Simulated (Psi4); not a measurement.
**Field calculation, with input and output: SiH2Cl2**

- system: SiH2Cl2, SMILES Cl[SiH2]Cl
- method: SCS-OMP2/6-311G*, RHF, in an applied electric field (Psi4 1.11)

The geometry comes from this level: PBE0-D4/def2-TZVP.

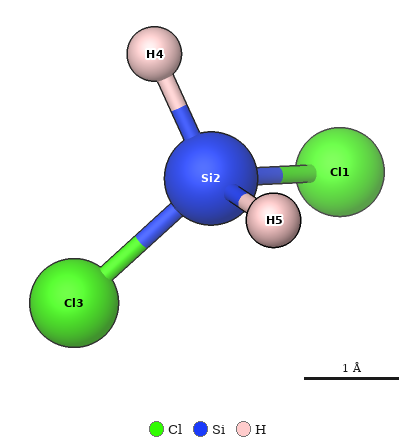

Fig. 1: The structure (ball-and-stick view, seen at a tilt; atoms are numbered from 1 in the order of the input). Bond lengths as drawn: Cl–Si 2.04 Å and H–Si 1.48 Å.

Key numbers:

```json
{"quantity": "outcome", "value": "converged"}
{"quantity": "total energy", "value": "−1209.777270 hartree"}
{"quantity": "SCF energy", "value": "−1209.208961 hartree"}
{"quantity": "MP2 energy", "value": "−1209.783112 hartree"}
{"quantity": "correlation energy", "value": "−0.568309 hartree"}
{"quantity": "basis functions", "value": "84"}
{"quantity": "HOMO of the SCF reference", "value": "−12.32 eV"}
{"quantity": "LUMO of the SCF reference", "value": "2.97 eV"}
{"quantity": "hardware", "value": "1 thread of AMD EPYC (Zen 3), 192 GiB of memory available, shared host"}
{"quantity": "wall time", "value": "36 s"}
{"quantity": "peak memory", "value": "0.44 GiB"}
```

The input (run.py):
```python
import psi4

psi4.set_memory(1600000000)
psi4.set_num_threads(1)
psi4.core.set_output_file('cl2h2si.out', False)

m = psi4.geometry("""
Cl    -1.036100    -0.393400     1.609300
Si     0.136800    -0.071700    -0.028900
Cl    -0.799200     1.196800    -1.324000
H      0.352000    -1.362200    -0.711200
H      1.396500     0.556600     0.413400
units angstrom
symmetry c1
no_reorient
no_com
""")

psi4.set_options({
    'basis': '6-311G*',
    'scf_type': 'df',
    'mp2_type': 'conv',
    'perturb_h': True,
    'perturb_with': 'dipole',
    'perturb_dipole': [-0.0, -0.0, -0.01],
})

e_tot = psi4.energy('scs-omp2', molecule=m)
print('E =', round(e_tot, 9))
```

Command:
```bash
python run.py
```

Log:
```
=> Loading Basis Set <=

    Name: 6-311G*
    Role: ORBITAL
    Keyword: BASIS

         ---------------------------------------------------------
                                   SCF
                              RHF Reference
                        1 Threads,   1525 MiB Core
         ---------------------------------------------------------

  ==> Geometry <==

    Molecular point group: c1
    Full point group: C1

    Geometry (in Angstrom), charge = 0, multiplicity = 1:

       Center              X                  Y                   Z               Mass
    ------------   -----------------  -----------------  -----------------  -----------------
         CL          -1.036100000000    -0.393400000000     1.609300000000    34.968852682000
         SI           0.136800000000    -0.071700000000    -0.028900000000    27.976926534650
         CL          -0.799200000000     1.196800000000    -1.324000000000    34.968852682000
         H            0.352000000000    -1.362200000000    -0.711200000000     1.007825032230
         H            1.396500000000     0.556600000000     0.413400000000     1.007825032230

  Running in c1 symmetry.

  Rotational constants: A =      0.21823  B =      0.08485  C =      0.06247 [cm^-1]
  Rotational constants: A =   6542.36881  B =   2543.64893  C =   1872.91975 [MHz]
  Nuclear repulsion =  191.885040817375227

  Charge       = 0
  Multiplicity = 1
  Electrons    = 50
  Nalpha       = 25
  Nbeta        = 25

  ==> Algorithm <==

  SCF Algorithm Type is DF.
  DIIS enabled.
  MOM disabled.
  Fractional occupation disabled.
  Guess Type is SAD.
  Energy threshold   = 1.00e-08
  Density threshold  = 1.00e-08
  Integral threshold = 1.00e-12

  ==> Primary Basis <==

  Basis Set: 6-311G*
    Blend: 6-311G*
    Number of shells: 42
    Number of basis functions: 84
    Number of Cartesian functions: 87
    Spherical Harmonics?: true
    Max angular momentum: 2

   => Loading Basis Set <=

    Name: (6-311G* AUX)
    Role: JKFIT
    Keyword: DF_BASIS_SCF

  ==> Integral Setup <==

  DFHelper Memory: AOs need 0.023 GiB; user supplied 1.118 GiB.
  SCF_SUBTYPE=INCORE selected. In-core MEM_DF algorithm will be used.
  Using in-core AOs.

  ==> MemDFJK: Density-Fitted J/K Matrices <==

    J tasked:                   Yes
    K tasked:                   Yes
    wK tasked:                   No
    Memory [MiB]:              1144
    Algorithm:                 Core
    Schwarz Cutoff:           1E-12
    Mask sparsity (%):       7.4546
    Fitting Condition:        1E-10

   => Auxiliary Basis Set <=

  Basis Set: (6-311G* AUX)
    Blend: CC-PVTZ-JKFIT
    Number of shells: 131
    Number of basis functions: 423
    Number of Cartesian functions: 505
    Spherical Harmonics?: true
    Max angular momentum: 4

  Perturbing V by -0.010000 mu(z).
  Minimum eigenvalue in the overlap matrix is 1.0111727029E-02.
  Reciprocal condition number of the overlap matrix is 2.1506641370E-03.
    Using symmetric orthogonalization.

  ==> Pre-Iterations <==

  SCF Guess: Superposition of Atomic Densities via on-the-fly atomic UHF (no occupation information).

   -------------------------
    Irrep   Nso     Nmo
   -------------------------
     A         84      84
   -------------------------
    Total      84      84
   -------------------------

  ==> Iterations <==

                           Total Energy        Delta E     RMS |[F,P]|

   @DF-RHF iter SAD: -1208.95778357529116   -1.20896e+03   0.00000e+00
   @DF-RHF iter   1: -1209.17716543084111   -2.19382e-01   2.97696e-03 ADIIS/DIIS
   @DF-RHF iter   2: -1209.20490570611264   -2.77403e-02   9.92590e-04 ADIIS/DIIS
   @DF-RHF iter   3: -1209.20855228290384   -3.64658e-03   2.31908e-04 ADIIS/DIIS
   @DF-RHF iter   4: -1209.20893004267987   -3.77760e-04   6.26730e-05 DIIS
   @DF-RHF iter   5: -1209.20895971425784   -2.96716e-05   1.16252e-05 DIIS
   @DF-RHF iter   6: -1209.20896116872791   -1.45447e-06   2.73573e-06 DIIS
   @DF-RHF iter   7: -1209.20896123834063   -6.96127e-08   8.08308e-07 DIIS
   @DF-RHF iter   8: -1209.20896124515320   -6.81257e-09   1.59090e-07 DIIS
   @DF-RHF iter   9: -1209.20896124542855   -2.75350e-10   3.01385e-08 DIIS
   @DF-RHF iter  10: -1209.20896124543265   -4.09273e-12   8.49085e-09 DIIS
  Energy and wave function converged.

  ==> Post-Iterations <==

    Orbital Energies [Eh]
    ---------------------

    Doubly Occupied:

       1A   -104.862244     2A   -104.831182     3A    -68.877621
       4A    -10.590318     5A    -10.558234     6A     -8.058380
       7A     -8.055956     8A     -8.055899     9A     -8.026212
      10A     -8.023619    11A     -8.023546    12A     -6.218984
      13A     -4.326678    14A     -4.325748    15A     -4.324889
      16A     -1.142249    17A     -1.097651    18A     -0.741293
      19A     -0.576342    20A     -0.572696    21A     -0.557353
      22A     -0.492311    23A     -0.490377    24A     -0.461622
      25A     -0.452717

    Virtual:

      26A      0.109015    27A      0.113680    28A      0.146965
      29A      0.179742    30A      0.226621    31A      0.249853
      32A      0.285641    33A      0.337849    34A      0.374503
      35A      0.413317    36A      0.419742    37A      0.433691
      38A      0.447330    39A      0.498349    40A      0.527445
      41A      0.552501    42A      0.686412    43A      0.711779
      44A      0.823607    45A      0.922275    46A      0.998934
      47A      1.004065    48A      1.086911    49A      1.117496
      50A      1.122470    51A      1.142603    52A      1.154516
      53A      1.156057    54A      1.191086    55A      1.227529
      56A      1.240658    57A      1.396826    58A      1.402856
      59A      1.413104    60A      1.523587    61A      1.628114
      62A      2.460016    63A      2.468982    64A      2.499300
      65A      2.504545    66A      2.583207    67A      2.630367
      68A      2.714689    69A      2.720977    70A      5.798089
      71A     10.214814    72A     10.287963    73A     12.032664
      74A     12.066302    75A     12.096925    76A     26.265789
      77A     26.307110    78A     26.342127    79A     26.442817
      80A     26.626761    81A     26.778782    82A    143.541766
      83A    219.048391    84A    219.131342

    Final Occupation by Irrep:
              A
    DOCC [    25 ]
    NA   [    25 ]
    NB   [    25 ]

  @DF-RHF Final Energy: -1209.20896124543265

   => Energetics <=

    Nuclear Repulsion Energy =            191.8850408173752271
    One-Electron Energy =               -2054.6997597960521489
    Two-Electron Energy =                 653.6057577332441042
    Total Energy =                      -1209.2089612454328744

Computation Completed

Properties will be evaluated at   0.000000,   0.000000,   0.000000 [a0]

Properties computed using the SCF density matrix

 Multipole Moments:

 ------------------------------------------------------------------------------------
     Multipole            Electronic (a.u.)      Nuclear  (a.u.)        Total (a.u.)
 ------------------------------------------------------------------------------------

 L = 1.  Multiply by 2.5417464519 to convert [e a0] to [Debye]
 Dipole X            :         52.6820055          -52.0362545            0.6457510
 Dipole Y            :        -22.7399998           22.3902310           -0.3497687
 Dipole Z            :         -7.5279726            7.8380171            0.3100444
 Magnitude           :                                                    0.7971575

 ------------------------------------------------------------------------------------

	total time  =          1 seconds =       0.02 minutes
 MINTS: Wrapper to libmints.

   Calculation information:
      Number of threads:                 1
      Number of atoms:                   5
      Number of AO shells:              42
      Number of SO shells:              42
      Number of primitives:             81
      Number of atomic orbitals:        87
      Number of basis functions:        84

      Number of irreps:                  1
      Integral cutoff                 1.00e-12
      Number of functions per irrep: [  84 ]

 OEINTS: Overlap, kinetic, potential, dipole, and quadrupole integrals
         stored in file 35.

      Computing two-electron integrals...done
      Computed 4785561 non-zero two-electron integrals.
        Stored in file 33.

  Module OCC Options:
  ----------------------------------------------------------------------------
  ACTIVE                        => (empty)
  BASIS_RELATIVISTIC            => (empty)
  BENCH                         => (empty)
  CACHELEVEL                    => (empty)
  CCL_ENERGY                    => (empty)
  CC_MAXITER                    => (empty)
  CC_TYPE                       => (empty)
  CEPA_OS_SCALE                 => (empty)
  CEPA_SOS_SCALE                => (empty)
  CEPA_SS_SCALE                 => (empty)
  CEPA_TYPE                     => (empty)
  CI_TYPE                       => (empty)
  CUBEPROP_BASIS_FUNCTIONS      => (empty)
  CUBEPROP_FILEPATH             => (empty)
  CUBEPROP_ISOCONTOUR_THRESHOLD => (empty)
  CUBEPROP_ORBITALS             => (empty)
  CUBEPROP_TASKS                => (empty)
  CUBIC_BASIS_TOLERANCE         => (empty)
  CUBIC_BLOCK_MAX_POINTS        => (empty)
  CUBIC_GRID_OVERAGE            => (empty)
  CUBIC_GRID_SPACING            => (empty)
  CUTOFF                        => (empty)
  DDX                           => (empty)
  DEBUG                         => (empty)
  DERTYPE                       => (empty)
  DF_BASIS_CC                   => (empty)
  DIE_IF_NOT_CONVERGED          => (empty)
  DIIS_MAX_VECS                 => (empty)
  DIIS_MIN_VECS                 => (empty)
  DKH_ORDER                     => (empty)
  DOCC                          => (empty)
  DO_DIIS                       => (empty)
  DO_LEVEL_SHIFT                => (empty)
  DO_SCS                        => (empty)
  DO_SOS                        => (empty)
  E3_SCALE                      => (empty)
  EA_POLES                      => (empty)
  EKT_EA                        => (empty)
  EKT_IP                        => (empty)
  EP_EA_POLES                   => (empty)
  EP_IP_POLES                   => (empty)
  EP_MAXITER                    => (empty)
  EXTERNAL_POTENTIAL_SYMMETRY   => (empty)
  E_CONVERGENCE                 => 1e-06           !
  FREEZE_CORE                   => (empty)
  FREEZE_CORE_POLICY            => (empty)
  FROZEN_DOCC                   => (empty)
  FROZEN_UOCC                   => (empty)
  INTEGRAL_PACKAGE              => (empty)
  IP_POLES                      => (empty)
  LEVEL_SHIFT                   => (empty)
  LITERAL_CFOUR                 => (empty)
  LS_THC_BASIS_TOLERANCE        => (empty)
  LS_THC_DF                     => (empty)
  LS_THC_PRUNING_SCHEME         => (empty)
  LS_THC_RADIAL_POINTS          => (empty)
  LS_THC_SPHERICAL_POINTS       => (empty)
  LS_THC_S_EPSILON              => (empty)
  LS_THC_WEIGHTS_TOLERANCE      => (empty)
  MAT_NUM_COLUMN_PRINT          => (empty)
  MAX_MOGRAD_CONVERGENCE        => (empty)
  MAX_RADIAL_MOMENT             => (empty)
  MBIS_D_CONVERGENCE            => (empty)
  MBIS_MAXITER                  => (empty)
  MBIS_PRUNING_SCHEME           => (empty)
  MBIS_RADIAL_POINTS            => (empty)
  MBIS_SPHERICAL_POINTS         => (empty)
  MOGRAD_DAMPING                => (empty)
  MOLDEN_WITH_VIRTUAL           => (empty)
  MO_MAXITER                    => (empty)
  MO_READ                       => (empty)
  MO_STEP_MAX                   => (empty)
  MO_WRITE                      => (empty)
  MP2_OS_SCALE                  => (empty)
  MP2_SOS_SCALE                 => (empty)
  MP2_SOS_SCALE2                => (empty)
  MP2_SS_SCALE                  => (empty)
  MP2_TYPE                      => CONV            !
  MP_TYPE                       => (empty)
  NAT_ORBS                      => (empty)
  NUM_FROZEN_DOCC               => (empty)
  NUM_FROZEN_UOCC               => (empty)
  NUM_GPUS                      => (empty)
  OCC_ORBS_PRINT                => (empty)
  OEPROP                        => (empty)
  OPT_METHOD                    => (empty)
  ORBITAL_OPTIMIZER_PACKAGE     => (empty)
  ORB_OPT                       => TRUE            !
  ORB_RESP_SOLVER               => (empty)
  ORTH_TYPE                     => (empty)
  OS_SCALE                      => (empty)
  PARENT_SYMMETRY               => (empty)
  PCG_BETA_TYPE                 => (empty)
  PCG_CONVERGENCE               => (empty)
  PCG_MAXITER                   => (empty)
  PCM                           => (empty)
  PE                            => (empty)
  PRINT                         => (empty)
  PRINT_NOONS                   => (empty)
  PROPERTIES                    => (empty)
  PROPERTIES_ORIGIN             => (empty)
  PUREAM                        => (empty)
  QC_MODULE                     => (empty)
  RAS1                          => (empty)
  RAS2                          => (empty)
  RAS3                          => (empty)
  RAS4                          => (empty)
  RELATIVISTIC                  => (empty)
  RELAXED                       => (empty)
  REMP_A                        => (empty)
  RESTRICTED_DOCC               => (empty)
  RESTRICTED_UOCC               => (empty)
  RMS_MOGRAD_CONVERGENCE        => (empty)
  R_CONVERGENCE                 => (empty)
  SCF_TYPE                      => DF              !
  SCREENING                     => (empty)
  SCS_TYPE                      => (empty)
  SOCC                          => (empty)
  SOS_TYPE                      => (empty)
  SPIN_SCALE_TYPE               => SCS             !
  SS_SCALE                      => (empty)
  SYMMETRIZE                    => (empty)
  TPDM_ABCD_TYPE                => (empty)
  WFN                           => (empty)
  WFN_TYPE                      => OMP2            !
  WRITER_FILE_LABEL             => (empty)
  ZORA_BASIS_TOLERANCE          => (empty)
  ZORA_NR_DEBUG                 => (empty)
  ZORA_PRUNING_SCHEME           => (empty)
  ZORA_RADIAL_POINTS            => (empty)
  ZORA_SPHERICAL_POINTS         => (empty)

 ==============================================================================
 ==============================================================================
 ==============================================================================

                             OMP2 (OO-MP2)

 ==============================================================================
 ==============================================================================
 ==============================================================================

	For this energy convergence, default RMS orbital gradient is:     3.16e-07
	For this energy convergence, default MAX orbital gradient is:     2.00e-06
	MO spaces per irreps...

	IRREP   FC    OCC   VIR  FV
	==============================
	   A     0    25    59    0
	==============================

	Memory is   1600 MB
	Cost of iabc is     32 MB
	Cost of abcd is     88 MB
	Switching to the incore algorithm for iabc..
	Switching to the incore algorithm for abcd..

	Computing MP2 energy using SCF MOs (Canonical MP2)...
	==============================================================================
	Nuclear Repulsion Energy (a.u.)    :   191.88504081737523
	SCF Energy (a.u.)                  : -1209.20896124543265
	REF Energy (a.u.)                  : -1209.20905992380813
	Alpha-Alpha Contribution (a.u.)    :    -0.07146419845846
	Alpha-Beta Contribution (a.u.)     :    -0.43112376260520
	Beta-Beta Contribution (a.u.)      :    -0.07146419845846
	Scaled_SS Correlation Energy (a.u.):    -0.04764279897231
	Scaled_OS Correlation Energy (a.u.):    -0.51734851512624
	SCS-MP2 Total Energy (a.u.)        : -1209.77405123790686
	SOS-MP2 Total Energy (a.u.)        : -1209.76952081519494
	SCSN-MP2 Total Energy (a.u.)       : -1209.46061390238174
	SCS-MP2-VDW Total Energy (a.u.)    : -1209.83236253840141
	SOS-PI-MP2 Total Energy (a.u.)     : -1209.81263319145546
	MP2 Correlation Energy (a.u.)      :    -0.57405215952212
	MP2 Total Energy (a.u.)            : -1209.78311208333025
	==============================================================================

	Number of independent-pairs: 1475

 ==============================================================================
 ================ Performing OMP2 iterations... ===============================
 ==============================================================================
	            Minimizing MP2-L Functional
	            ---------------------------
 Iter       E_total           DE           RMS MO Grad      MAX MO Grad      RMS T2
 ----    ---------------    ----------     -----------      -----------     ----------
   1     -1209.7866548910     -3.54e-03       5.77e-04         4.71e-03        4.96e-06
   2     -1209.7870319823     -3.77e-04       2.74e-04         3.11e-03        1.03e-06
   3     -1209.7870811844     -4.92e-05       1.22e-04         1.23e-03        1.00e-06
   4     -1209.7870266320      5.46e-05       2.50e-05         4.56e-04        2.45e-07
   5     -1209.7871179445     -9.13e-05       1.64e-05         3.06e-04        6.75e-08
   6     -1209.7871068839      1.11e-05       2.93e-06         4.18e-05        3.42e-08
   7     -1209.7871349021     -2.80e-05       4.02e-06         9.15e-05        7.96e-09
   8     -1209.7871285397      6.36e-06       1.05e-06         1.41e-05        5.40e-09
   9     -1209.7871346755     -6.14e-06       5.92e-07         1.48e-05        8.22e-10
  10     -1209.7871335601      1.12e-06       1.44e-07         2.47e-06        6.38e-10
  11     -1209.7871342900     -7.30e-07       1.45e-07         3.70e-06        1.63e-10
  12     -1209.7871340193      2.71e-07       5.54e-08         1.33e-06        6.81e-11

 ==============================================================================
 ======================== OMP2 ITERATIONS ARE CONVERGED =======================
 ==============================================================================

	Computing MP2 energy using optimized MOs...
	==============================================================================
	Nuclear Repulsion Energy (a.u.)    :   191.88504081737523
	SCF Energy (a.u.)                  : -1209.20896124543265
	REF Energy (a.u.)                  : -1209.20476567164565
	Alpha-Alpha Contribution (a.u.)    :    -0.07288731541388
	Alpha-Beta Contribution (a.u.)     :    -0.43659384167887
	Beta-Beta Contribution (a.u.)      :    -0.07288731541388
	Scaled_SS Correlation Energy (a.u.):    -0.04859154360925
	Scaled_OS Correlation Energy (a.u.):    -0.52391261001465
	SCS-MP2 Total Energy (a.u.)        : -1209.77726982526951
	SOS-MP2 Total Energy (a.u.)        : -1209.72867828166022
	SCSN-MP2 Total Energy (a.u.)       : -1209.46132902190243
	SCS-MP2-VDW Total Energy (a.u.)    : -1209.83649310440865
	SOS-PI-MP2 Total Energy (a.u.)     : -1209.81599704999599
	MP2 Correlation Energy (a.u.)      :    -0.58236847250664
	MP2 Total Energy (a.u.)            : -1209.78713414415233
	==============================================================================

	==============================================================================
	================ OMP2 FINAL RESULTS ==========================================
	==============================================================================
	Nuclear Repulsion Energy (a.u.)    :   191.88504081737523
	SCF Energy (a.u.)                  : -1209.20896124543265
	REF Energy (a.u.)                  : -1209.20476567164565
	SCS-OMP2 Total Energy (a.u.)       : -1209.77726982526951
	SOS-OMP2 Total Energy (a.u.)       : -1209.72867828166022
	OMP2 Correlation Energy (a.u.)     :    -0.57817277388563
	Eomp2 - Eref (a.u.)                :    -0.58236834767263
	OMP2 Total Energy (a.u.)           : -1209.78713401931827
	==============================================================================

	total time  =         33 seconds =       0.55 minutes
```

Standard output:
```
E = -1209.777269825
```

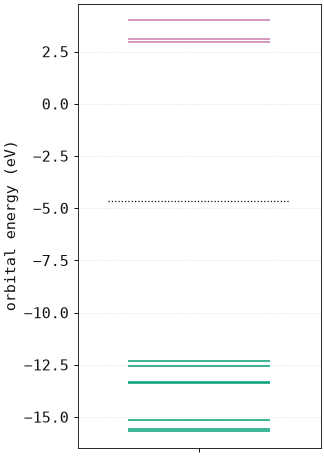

Fig. 2: Orbital energies near the frontier (SCF reference); the dotted line parts filled from empty levels, and levels within 0.02 eV of each other stand side by side. Highest filled −12.32 eV, lowest empty 2.97 eV, 15.29 eV apart.
